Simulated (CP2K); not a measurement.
# Inner-shell spectrum of 4-aminopyridine, part 2 of 2

Aim: the absorption lines of gas-phase 4-aminopyridine (N K edge), atom by atom, and how they depend on functional, basis and the core-level correction.

CP2K 2026.2; core excitations of 4-aminopyridine by linear-response TDDFT with core-valence separation.

So far. Step 2 (Geometry): The optimisation converged. Bond lengths (Å): N1–C2 1.385, C2–C3 1.408, C2–C7 1.408, C3–C4 1.393, C4–N5 1.348, N5–C6 1.348, C6–C7 1.393, N–H 1.014, C–H 1.091 to 1.094. Step 4 (GW2X correction, N K edge): Against PBEh(45%) in aug-cc-pVDZ, the leading lines move by +5.35 eV (N1, to 403.67) and +4.69 eV (N5, to 399.85).

### 5. Another functional, N K edge

Level of this step: core excitations by linear-response TDDFT with core-valence separation, all-electron GAPW, PBE (CP2K).

Changed: functional from PBEh(45%) to PBE.

run.inp

```
&GLOBAL
  PROJECT mol
  RUN_TYPE ENERGY
  PRINT_LEVEL LOW
  PREFERRED_DIAG_LIBRARY SCALAPACK
&END GLOBAL
&FORCE_EVAL
  &DFT
    BASIS_SET_FILE_NAME EMSL_BASIS_SETS
    POTENTIAL_FILE_NAME POTENTIAL
    AUTO_BASIS RI_XAS MEDIUM
    CHARGE 0
    &MGRID
      CUTOFF 300
      REL_CUTOFF 50
      NGRIDS 5
    &END MGRID
    &QS
      METHOD GAPW
    &END QS
    &POISSON
      PERIODIC NONE
      PSOLVER WAVELET
    &END POISSON
    &SCF
      SCF_GUESS ATOMIC
      EPS_SCF 1.0E-07
      MAX_SCF 60
    &END SCF
    &XC
      &XC_FUNCTIONAL
        &PBE
        &END PBE
      &END XC_FUNCTIONAL
    &END XC
    &XAS_TDP
      &DONOR_STATES
        DEFINE_EXCITED BY_INDEX
        ATOM_LIST 1 5
        STATE_TYPES 1s 1s
        N_SEARCH 7
        LOCALIZE
      &END DONOR_STATES
      TAMM_DANCOFF T
      N_EXCITED 30
      GRID N 150 200
      &KERNEL
        RI_REGION 3
        &XC_FUNCTIONAL
          &PBE
          &END PBE
        &END XC_FUNCTIONAL
      &END KERNEL
    &END XAS_TDP
    &LOCALIZE
    &END LOCALIZE
  &END DFT
  &SUBSYS
    &CELL
      ABC 13 13 13
      PERIODIC NONE
    &END CELL
    &TOPOLOGY
      &CENTER_COORDINATES
      &END CENTER_COORDINATES
    &END TOPOLOGY
    &COORD
      N     2.060736   -0.231934    0.359530
      C     0.705198   -0.078568    0.122194
      C    -0.021172    0.998838    0.664312
      C    -1.394937    1.068990    0.445229
      N    -2.107130    0.170273   -0.262718
      C    -1.397236   -0.852613   -0.779104
      C    -0.023843   -1.024928   -0.622888
      H     2.575136   -0.842530   -0.265947
      H     2.576935    0.591743    0.649014
      H     0.480652    1.767724    1.253320
      H    -1.963870    1.902451    0.866148
      H    -1.967032   -1.585331   -1.357225
      H     0.476562   -1.884115   -1.071863
    &END COORD
    &KIND N
      BASIS_SET aug-cc-pVDZ
      POTENTIAL ALL
    &END KIND
    &KIND C
      BASIS_SET aug-cc-pVDZ
      POTENTIAL ALL
    &END KIND
    &KIND H
      BASIS_SET aug-cc-pVDZ
      POTENTIAL ALL
    &END KIND
  &END SUBSYS
&END FORCE_EVAL
```

Command:

```console
$ OMP_NUM_THREADS=2 cp2k.psmp -i run.inp -o run.out
```

Numbers of over 12 decimals in the logs are rounded to 6 here.

Output:

```text
 [... SCF ...]
 Total energy:                                              -303.313564
 [...]
  # Start of calculations for donor state of type 1s for atom   1 of kind N
    The following localized MO(s) have been associated with the donor state(s)
    based on the overlap with the components of a minimal STO basis:
                                             Spin   MO index     overlap(sum)
                                                1          1          0.98869
[...]
Mulliken population analysis retricted to the associated MO(s) yields:
                                                  Spin  MO index     charge
                                                     1         2      0.988
    Calculations done:
    First singlet XAS excitation energy (eV):                379.258567
  !===========================================================================!
  !     End of TDDFPT driven X-rays absorption spectroscopy calculations      !
  !===========================================================================!
 ENERGY| Total FORCE_EVAL ( QS ) energy [hartree]           -303.313564
```

It took 84 s on 2 threads of Arm Neoverse N1, shared host; peak memory 1.2 GiB.

Against PBEh(45%) in aug-cc-pVDZ, the leading line moves by -15.68 eV, to 379.48 eV; the strength of N5's goes from 0.0494 to 0.0155, so the two may not be the same state. For N1 the rule picks another line of the list in the two runs, so no shift is given. The next line of N5 over the strength cut lies 0.24 eV higher, against 5.58.

### 6. Another basis, N K edge

Changed: basis from aug-cc-pVDZ to aug-pc-1.

run.inp

```
&GLOBAL
  PROJECT mol
  RUN_TYPE ENERGY
  PRINT_LEVEL LOW
  PREFERRED_DIAG_LIBRARY SCALAPACK
&END GLOBAL
&FORCE_EVAL
  &DFT
    BASIS_SET_FILE_NAME EMSL_BASIS_SETS
    POTENTIAL_FILE_NAME POTENTIAL
    AUTO_BASIS RI_XAS MEDIUM
    CHARGE 0
    &MGRID
      CUTOFF 300
      REL_CUTOFF 50
      NGRIDS 5
    &END MGRID
    &QS
      METHOD GAPW
    &END QS
    &POISSON
      PERIODIC NONE
      PSOLVER WAVELET
    &END POISSON
    &SCF
      SCF_GUESS ATOMIC
      EPS_SCF 1.0E-07
      MAX_SCF 60
    &END SCF
    &XC
      &XC_FUNCTIONAL
        &HYB_GGA_XC_PBEH
          _BETA 0.45
        &END HYB_GGA_XC_PBEH
      &END XC_FUNCTIONAL
      &HF
        FRACTION 0.45
        &MEMORY
          MAX_MEMORY 6000
        &END MEMORY
      &END HF
    &END XC
    &XAS_TDP
      &DONOR_STATES
        DEFINE_EXCITED BY_INDEX
        ATOM_LIST 1 5
        STATE_TYPES 1s 1s
        N_SEARCH 7
        LOCALIZE
      &END DONOR_STATES
      TAMM_DANCOFF T
      N_EXCITED 30
      GRID N 150 200
      &KERNEL
        RI_REGION 3
        &XC_FUNCTIONAL
          &HYB_GGA_XC_PBEH
            _BETA 0.45
          &END HYB_GGA_XC_PBEH
        &END XC_FUNCTIONAL
        &EXACT_EXCHANGE
          FRACTION 0.45
        &END EXACT_EXCHANGE
      &END KERNEL
    &END XAS_TDP
    &LOCALIZE
    &END LOCALIZE
  &END DFT
  &SUBSYS
    &CELL
      ABC 13 13 13
      PERIODIC NONE
    &END CELL
    &TOPOLOGY
      &CENTER_COORDINATES
      &END CENTER_COORDINATES
    &END TOPOLOGY
    &COORD
      N     2.060736   -0.231934    0.359530
      C     0.705198   -0.078568    0.122194
      C    -0.021172    0.998838    0.664312
      C    -1.394937    1.068990    0.445229
      N    -2.107130    0.170273   -0.262718
      C    -1.397236   -0.852613   -0.779104
      C    -0.023843   -1.024928   -0.622888
      H     2.575136   -0.842530   -0.265947
      H     2.576935    0.591743    0.649014
      H     0.480652    1.767724    1.253320
      H    -1.963870    1.902451    0.866148
      H    -1.967032   -1.585331   -1.357225
      H     0.476562   -1.884115   -1.071863
    &END COORD
    &KIND N
      BASIS_SET aug-pc-1
      POTENTIAL ALL
    &END KIND
    &KIND C
      BASIS_SET aug-pc-1
      POTENTIAL ALL
    &END KIND
    &KIND H
      BASIS_SET aug-pc-1
      POTENTIAL ALL
    &END KIND
  &END SUBSYS
&END FORCE_EVAL
```

Output:

```text
 [... SCF ...]
 Total energy:                                              -303.268049
 [...]
  # Start of calculations for donor state of type 1s for atom   1 of kind N
    The following localized MO(s) have been associated with the donor state(s)
    based on the overlap with the components of a minimal STO basis:
                                             Spin   MO index     overlap(sum)
                                                1          1          0.99341
[...]
Mulliken population analysis retricted to the associated MO(s) yields:
                                                  Spin  MO index     charge
                                                     1         2      0.993
    Calculations done:
    First singlet XAS excitation energy (eV):                394.741297
  !===========================================================================!
  !     End of TDDFPT driven X-rays absorption spectroscopy calculations      !
  !===========================================================================!
 ENERGY| Total FORCE_EVAL ( QS ) energy [hartree]           -303.268049
```

It took 2.4 min on 2 threads; peak memory 2.3 GiB.

Against PBEh(45%) in aug-cc-pVDZ, the leading lines move by -0.41 eV (N1, to 397.91) and -0.42 eV (N5, to 394.74).

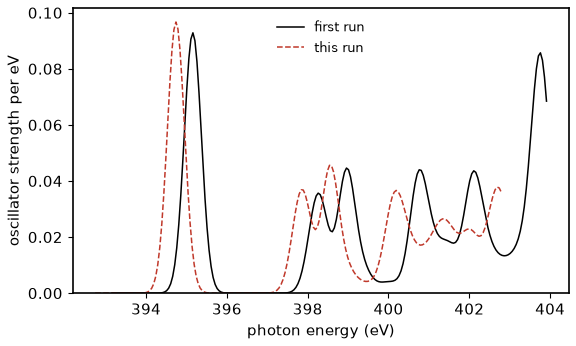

This run beside the first.

### 7. A changed run, N K edge

In this try the input is made faulty on purpose, to show what that does.

run.inp

```
&GLOBAL
  PROJECT mol
  RUN_TYPE ENERGY
  PRINT_LEVEL LOW
  PREFERRED_DIAG_LIBRARY SCALAPACK
&END GLOBAL
&FORCE_EVAL
  &DFT
    BASIS_SET_FILE_NAME EMSL_BASIS_SETS
    POTENTIAL_FILE_NAME POTENTIAL
    AUTO_BASIS RI_XAS MEDIUM
    CHARGE 0
    &MGRID
      CUTOFF 60
      REL_CUTOFF 50
      NGRIDS 5
    &END MGRID
    &QS
      METHOD GAPW
    &END QS
    &POISSON
      PERIODIC NONE
      PSOLVER WAVELET
    &END POISSON
    &SCF
      SCF_GUESS ATOMIC
      EPS_SCF 1.0E-07
      MAX_SCF 60
    &END SCF
    &XC
      &XC_FUNCTIONAL
        &HYB_GGA_XC_PBEH
          _BETA 0.45
        &END HYB_GGA_XC_PBEH
      &END XC_FUNCTIONAL
      &HF
        FRACTION 0.45
        &MEMORY
          MAX_MEMORY 6000
        &END MEMORY
      &END HF
    &END XC
    &XAS_TDP
      &DONOR_STATES
        DEFINE_EXCITED BY_INDEX
        ATOM_LIST 1 5
        STATE_TYPES 1s 1s
        N_SEARCH 7
        LOCALIZE
      &END DONOR_STATES
      TAMM_DANCOFF T
      N_EXCITED 30
      GRID N 150 200
      &KERNEL
        RI_REGION 3
        &XC_FUNCTIONAL
          &HYB_GGA_XC_PBEH
            _BETA 0.45
          &END HYB_GGA_XC_PBEH
        &END XC_FUNCTIONAL
        &EXACT_EXCHANGE
          FRACTION 0.45
        &END EXACT_EXCHANGE
      &END KERNEL
    &END XAS_TDP
    &LOCALIZE
    &END LOCALIZE
  &END DFT
  &SUBSYS
    &CELL
      ABC 13 13 13
      PERIODIC NONE
    &END CELL
    &TOPOLOGY
      &CENTER_COORDINATES
      &END CENTER_COORDINATES
    &END TOPOLOGY
    &COORD
      N     2.060736   -0.231934    0.359530
      C     0.705198   -0.078568    0.122194
      C    -0.021172    0.998838    0.664312
      C    -1.394937    1.068990    0.445229
      N    -2.107130    0.170273   -0.262718
      C    -1.397236   -0.852613   -0.779104
      C    -0.023843   -1.024928   -0.622888
      H     2.575136   -0.842530   -0.265947
      H     2.576935    0.591743    0.649014
      H     0.480652    1.767724    1.253320
      H    -1.963870    1.902451    0.866148
      H    -1.967032   -1.585331   -1.357225
      H     0.476562   -1.884115   -1.071863
    &END COORD
    &KIND N
      BASIS_SET aug-cc-pVDZ
      POTENTIAL ALL
    &END KIND
    &KIND C
      BASIS_SET aug-cc-pVDZ
      POTENTIAL ALL
    &END KIND
    &KIND H
      BASIS_SET aug-cc-pVDZ
      POTENTIAL ALL
    &END KIND
  &END SUBSYS
&END FORCE_EVAL
```

Output:

```text
 [... SCF ...]
 Total energy:                                              -301.651556
 [...]
  # Start of calculations for donor state of type 1s for atom   1 of kind N
    The following localized MO(s) have been associated with the donor state(s)
    based on the overlap with the components of a minimal STO basis:
                                             Spin   MO index     overlap(sum)
                                                1          1          0.99899
[...]
Mulliken population analysis retricted to the associated MO(s) yields:
                                                  Spin  MO index     charge
                                                     1         2      0.993
    Calculations done:
    First singlet XAS excitation energy (eV):                396.548422
  !===========================================================================!
  !     End of TDDFPT driven X-rays absorption spectroscopy calculations      !
  !===========================================================================!
 ENERGY| Total FORCE_EVAL ( QS ) energy [hartree]           -301.651556
```

Wall time 1.7 min (2 threads); peak memory 1.7 GiB.

The input has a fault: the plane-wave cutoff is far too low. Against PBEh(45%) in aug-cc-pVDZ, the leading line moves by +1.39 eV, to 396.55 eV. For N1 the rule picks another line of the list in the two runs, so no shift is given. The next line of N5 over the strength cut lies 5.67 eV higher, against 5.58.

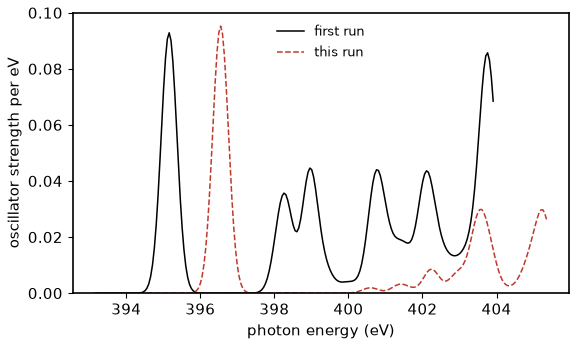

This run beside the first.

### 8. The N K edge level by level

| level | exact exchange (%) | N1 (eV) | N5 (eV) |
| --- | --- | --- | --- |
| PBE | 0 | 380.66 | 379.48 |
| PBEh(45%) | 45 | 398.32* | 395.16 |
| PBEh(45%) + GW2X | 45 | 403.67* | 399.85 |

Leading lines; a star marks one with a weaker line over the strength cut below it.

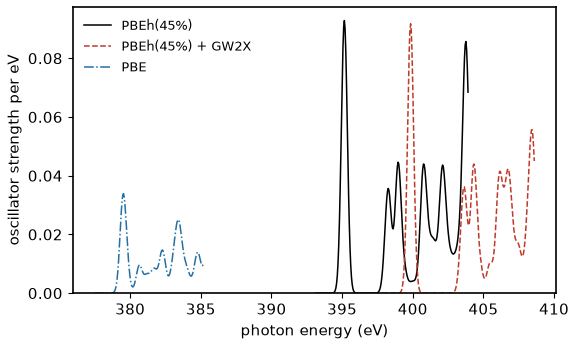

The spectrum at each level.

### 9. Summary of results

```json
{
 "N 1s ionisation energy, PBEh(45%) + GW2X": "N1 406.49 and N5 404.79 eV",
 "N K edge, leading lines, PBEh(45%) + GW2X": "N1 403.67 eV and N5 399.85 eV"
}
```

What this shows: At PBEh(45%) + GW2X the leading lines run from N5 (bonded to 2 C) to N1 (bonded to C and 2 H) over 3.82 eV. Lines are vertical, at one geometry, with no vibrational structure. GW2X ionisation energies and lines can be off by 1 to 2 eV either way, and a good line position may hide errors that cancel. These values hold no scalar relativity, about 0.2 eV for N 1s. Rydberg lines, and the discretised continuum above threshold, depend on the basis and the box.

[Banner, clock and machine lines of the logs are left out without a mark of their own.]

[Logs are printed without paths, hosts, clocks, repeated set-up lines and the standing remarks that a program may print on its own settings, such as how far it seeks lower states.]

[Hosts, paths, dates, database ids (printed as entryN), source tags and the programs' standing remarks are cut or masked in the printed files.]
